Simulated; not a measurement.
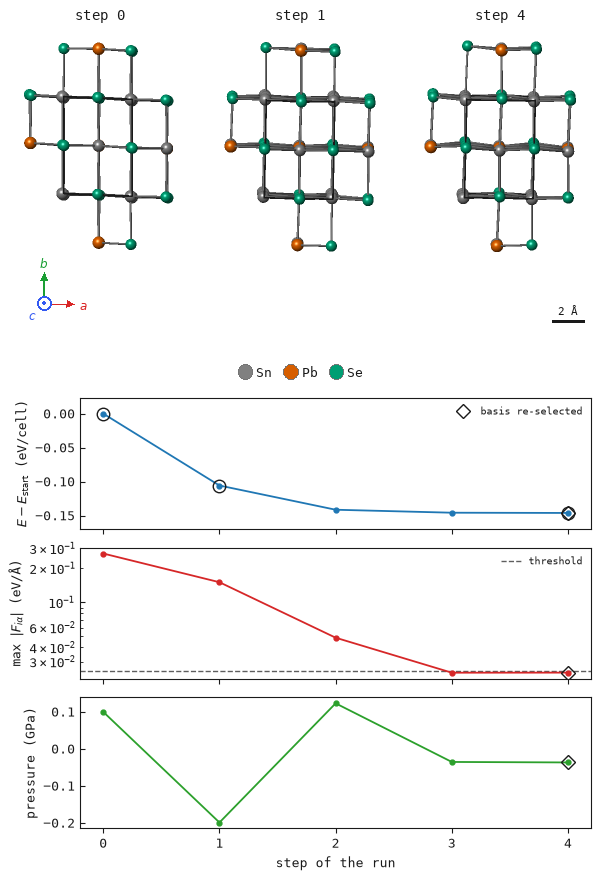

Frames of a relaxation of a crystal of Sn$_{3}$PbSe$_{4}$ (a generated structure, set up in P1) (coarse preliminary run), marked on the history of the run. A ball-and-stick model of the cell of the calculation, seen along the c axis.

Theory: DFT PBE, scalar-relativistic, plane waves, PAW. (plane-wave cutoff 420 eV; k-point mesh 6 × 4 × 4; occupations gaussian; smearing width 0.2 eV; no spin polarisation; cell and atoms relaxed; force threshold 0.025 eV/Å; at most 60 steps)

Question: What happens along the run?

Answer: After 3 accepted moves (4 points after the start) the energy has fallen by 0.146 eV per cell of the calculation. Largest force component: 0.27 eV/Å at the start, 0.024 eV/Å at the end. The pressure goes from 0.10 to −0.04 GPa. The SCF was repeated once at an unchanged geometry on a basis and grid sized afresh for the cell, which shifted the energy by 0.4 meV per cell of the calculation at most. A Se atom moves most relative to the cell: 0.15 Å along [0 3 −1]. Largest moves by element: Se 0.15 Å, Sn 0.14 Å, Pb 0.13 Å. The drawn cell changes as follows: a 4.309 → 4.317 Å (+0.2 %), b 6.122 → 6.173 Å (+0.8 %), c 8.647 → 8.611 Å (−0.4 %), α 86.4° → 89.9°, β 90.7° → 90.0°, γ 92.3° → 89.6°; the volume changes by +0.9 %. Among the contacts that change: Se–Sn 3.084 → 3.292 Å, Se–Sn 3.054 → 3.250 Å, Se–Sn 3.106 → 3.293 Å, Pb–Se 2.997 → 3.167 Å. Bond angles that change, for instance: Se–Pb–Se 83.2° → 92.4°, Se–Pb–Se 94.3° → 85.6°, Sn–Se–Pb 84.2° → 92.1°. The space group, which depends on the tolerance, stays P1 (No. 1). The run took 7.1 min on 1 thread of Arm Neoverse V2, with other jobs on the host, peak memory 0.85 GiB. Energy changes below include the shifts from bases selected anew. From step 0 to 1: a Se atom moves most (0.14 Å), volume +0.5 %, energy −0.106 eV per cell of the calculation. From step 1 to 4: Sn and Se atoms move most (0.13 Å), volume +0.4 %, energy −40.4 meV per cell of the calculation.
